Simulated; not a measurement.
C2H6Ge2Se (SMILES C#[C][GeH2][Se][GeH3])

```xyz
11

C    -3.5811    0.2190    0.9055
C    -2.4598    0.2449    0.4646
Ge   -0.6977    0.2849   -0.2271
Se    0.7378   -0.8911    1.2227
Ge    2.5665   -0.4331   -0.1890
H    -4.5657    0.1963    1.2927
H    -0.2210    1.7550   -0.3451
H    -0.6757   -0.3804   -1.6269
H     3.8509   -1.0640    0.4066
H     2.7500    1.1013   -0.3115
H     2.2957   -1.0328   -1.5925
```

Not at a stationary point (largest force 1.4 eV/Å).

All numbers below come from an electronic-structure code, SCF hf, Gaussian basis.

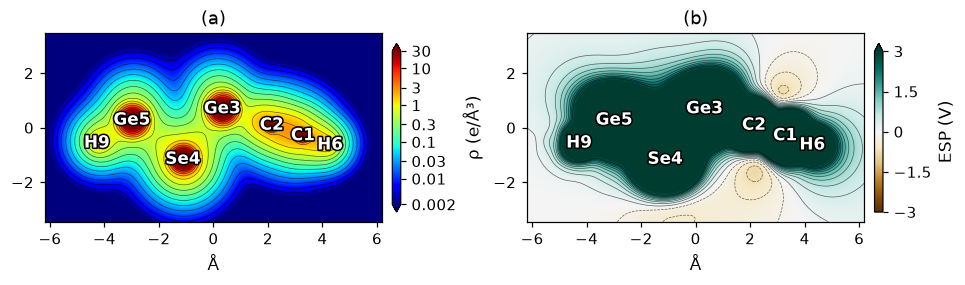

Figure 1. (a) electron density; (b) electrostatic potential on the plane of atoms Ge3, Se4 and Ge5.

> What does the map show?

The section cuts through C, Ge, Se and H sites. C–C (1.21 Å): ρ is about 2.8 e/Å³ halfway. C–Ge (1.89 Å): ρ at the midpoint is about 0.92 e/Å³. Ge–Se (2.35 Å): the density is about 0.65 e/Å³ at the midpoint. C–H (1.06 Å): ρ is about 2.1 e/Å³ halfway. Ge–H (1.55 Å): ρ at the midpoint is about 1 e/Å³. In this plane, outside the dense part of the molecule, the potential is most negative (−0.8 V) near C1.

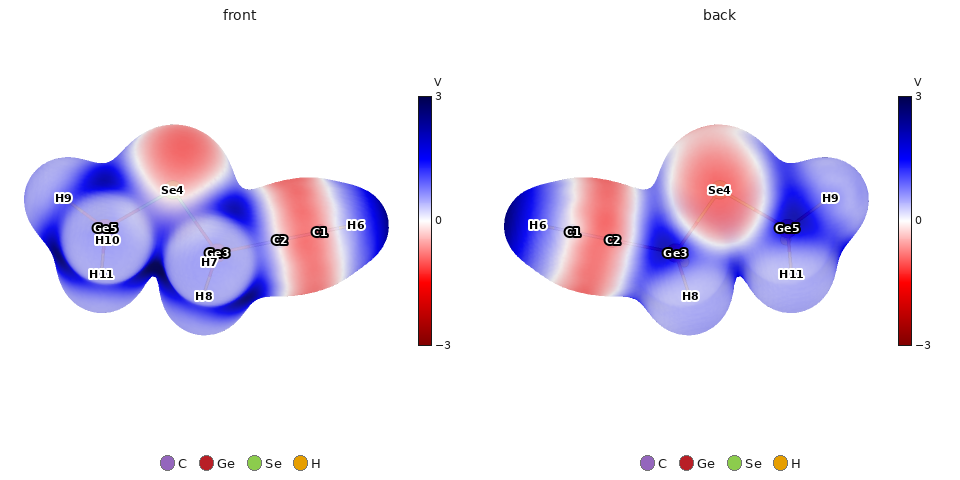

Figure 2. The electrostatic potential painted on the density surface at 0.004 e/bohr³, seen from the front and from behind; red is negative and blue positive.

> Describe the electrostatic potential map.

The most negative region (about −0.9 V) lies over C1, C2 and Se4, the most positive (about +2.8 V) over Ge3 and Ge5.

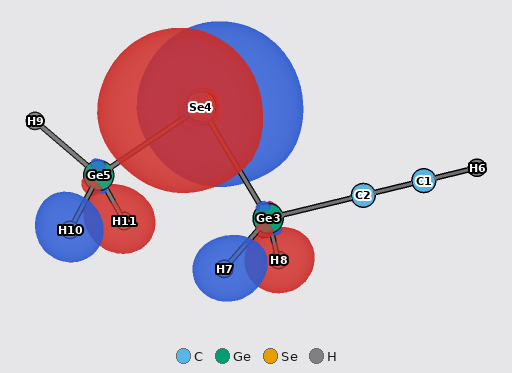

Figure 3. The HOMO at ±0.08 Å⁻³ᐟ² (red and blue are the two phases), seen at a tilt.

> What is the character of this orbital?

Its weight (Hirshfeld) is mainly on Se4 (about 80 %), Ge5 (about 5 %) and Ge3 (about 5 %); largely a lone pair of Se4. Its energy is −9.45 eV.

The run behind this (11 atoms in its input) needed 8.8 s on one thread of Arm Neoverse V1. The host was shared with other jobs. The program was a development build.
